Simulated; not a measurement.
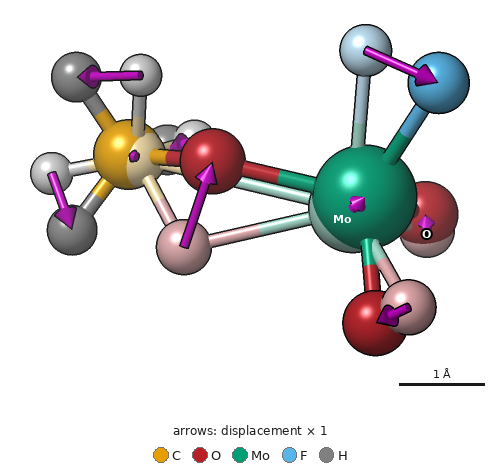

This is a relaxation of CH3FMoO3 (coarse preliminary run). The starting structure is drawn faded, the final one solid; purple arrows show the displacements, at their true length. The two geometries are superimposed by the best rigid fit.

The picture is a ball-and-stick view, seen at a tilt.

The start comes from a force field.

These are results of RKS PBE-D4/def2-SVP, not measurements. (force threshold 0.03 eV/Å; at most 200 steps)

Q: What happened in the run?

A: The largest move after the best rigid fit is that of an O atom, 1.09 Å. Largest moves by element: O 1.09 Å, F 1.03 Å, H 0.96 Å, Mo 0.25 Å, C 0.13 Å. Some distances before and after: H–Mo 2.757 → 3.286 Å, C–Mo 2.804 → 3.088 Å, Mo–O 2.060 → 1.854 Å, Mo–O 1.835 → 1.698 Å. Bond angles that change, for instance: C–O–Mo 107.1° → 141.4°, O–C–H 106.1° → 111.2°, H–C–H 113.3° → 109.4°. Among other motions, groups turn about Mo–O by about 85°, C–O by about 70°. After 15 accepted moves (17 points after the start) the energy has fallen by 1.519 eV. The largest force component goes from 3.4 to 0.02 eV/Å. The line search rejected the trial steps at points 6, 10 of the run, counted from 0. The forces were under the threshold at step 15 (counted from 0), but the run went on from there. Cost: 29 s on 4 threads of Arm Neoverse V1, with other jobs on the host.
